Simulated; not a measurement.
# Single-point calculation of SiH₄O

The run: single-point calculation of SiH₄O. Method and program: wB97M-V/def2-TZVPP, RKS.

The geometry was optimised with PBE0/def2-SVP.

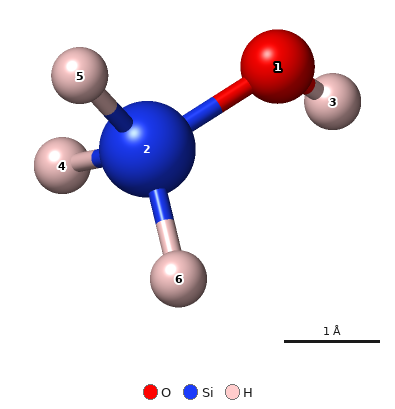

Figure 1. The structure (ball-and-stick view, seen at a tilt; atoms are numbered from 1 in the order of the input).

**Summary**

```json
{"quantity": "outcome", "value": "converged"}
{"quantity": "total energy", "value": "−367.142015 hartree"}
{"quantity": "basis functions", "value": "129"}
{"quantity": "SCF solution under orbital rotations", "value": "stable"}
{"quantity": "hardware", "value": "1 thread of Arm Neoverse V2, 24 GiB of memory available, shared host"}
{"quantity": "wall time", "value": "5.4 s"}
{"quantity": "peak memory", "value": "0.22 GiB"}
```

**The input**
```yaml
crystal:
  periodic: [false, false, false]
  atoms:
    - {symbol: O, position_ang: [0.647355, -1.045385, 0.424931]}
    - {symbol: Si, position_ang: [-0.034574, 0.345810, -0.186872]}
    - {symbol: H, position_ang: [0.066288, -1.637409, 0.909873]}
    - {symbol: H, position_ang: [-1.133833, 0.050105, -1.160044]}
    - {symbol: H, position_ang: [1.060227, 1.074879, -0.881144]}
    - {symbol: H, position_ang: [-0.605464, 1.212000, 0.893255]}
basis:
  gaussian:
    orbitals: def2-TZVPP
hamiltonian:
  xc: {name: wB97M-V}
```

Launched with:
```bash
dft run input.yaml --threads 1 --pin off --max-ram 3480MiB --events-out events.jsonl --progress --plain --runs-dir runs
```

**What the program printed**
```
Functional definition: wB97M-V
  name "wB97M-V"
  parameter omega = 0.3/bohr
  parameter cx = 0.15
  parameter cx01 = 1.007
  parameter cx10 = 0.259
  parameter css00 = 0.443
  parameter css04 = -1.437
  parameter css10 = -4.535
  parameter css20 = -3.390
  parameter css43 = 4.278
  parameter cos00 = 1.000
  parameter cos10 = 1.358
  parameter cos20 = 2.924
  parameter cos21 = -8.812
  parameter cos60 = -1.390
  parameter cos61 = 9.142
  parameter b = 6.0
  parameter c = 0.01
  gx(w, u) = 1 - cx + cx01*u + cx10*w
  gss(w, u) = css00 + css04*u^4 + css10*w + css20*w^2 + css43*w^4*u^3
  gos(w, u) = cos00 + cos10*w + (cos20 + cos21*u)*w^2 + (cos60 + cos61*u)*w^6
  exchange = spin_sum(e_x_unif_sr(omega)*gx(b97_w, b97_u_x)) + cx*exact_x_sr(omega) + exact_x_lr(omega)
  correlation = spin_sum(e_c_pw_mod_same_spin*gss(b97_w, b97_u_same))
      + integral(e_c_pw_mod_opposite_spin*gos(b97_w_opposite, b97_u_opposite)) + vv10(b, c)
678 factors; their error is unknown
163 factors; integrals over basis functions are off by at most 1.3e-5 eV
mean field evaluation 1: about -9987.1589 eV, gradient 4.5e1 eV
mean field evaluation 2: about -9985.9403 eV, gradient 5.4e1 eV
mean field evaluation 4: about -9990.4330 eV, gradient 3.5e-1 eV
mean field evaluation 8: about -9990.4431 eV, gradient 6.8e-3 eV
mean field -9990.44312572 eV, -367.1420131048 hartree, gradient 4.3e-5 eV, S^2 0.000000; 0 other end points of the search recorded, 0 dependent functions left out
reference -9990.44316796 eV, -367.1420146571 hartree; 13, 13 occupied and 116, 116 virtual orbitals, 678 factors
Total energy: -9990.44316796 eV, -367.1420146571 hartree
```
